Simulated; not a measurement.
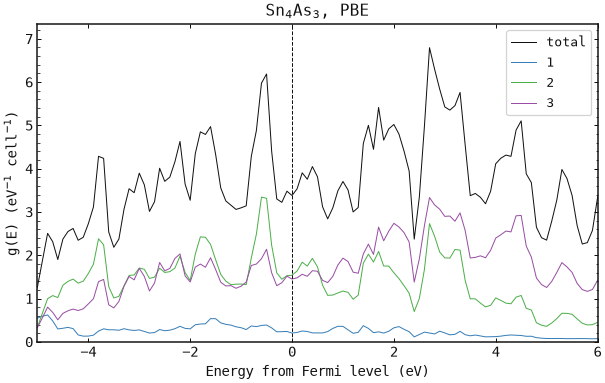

Density of states. Energies are counted from the Fermi level. The partial curves are projected on Löwdin-orthogonalised atomic shells.

The material is Sn$_{4}$As$_{3}$, space group P-62m, 7 atoms in the cell; a = 5.94 Å, b = 5.94 Å, c = 5.75 Å, α = 90.00°, β = 90.00°, γ = 120.00°.

Level of theory: DFT PBE, scalar-relativistic, plane waves, PAW, no spin polarisation, 6×6×8 k mesh, 420 eV cutoff.

**The numbered curves are projections. Which is which? The candidates: As 4p, Sn 5p, Sn 5s.**

1 is Sn 5s; 2 is As 4p; 3 is Sn 5p.

**Metal or insulator, and how many states lie at the Fermi level?**

It is a metal. The density of states at the Fermi level is about 3.5 per eV and cell (mean within 0.25 eV), or 0.5 per atom.

The structure is an invented one, so it need not be a known or stable phase.

Cost: the PBE single point behind this (7 atoms in its input) took 3.5 min (wall time) on one thread of Intel Xeon Platinum 8259CL (Skylake/Cascade Lake), with a peak memory of 1.1 GiB. The host was shared, and the program was a development build.
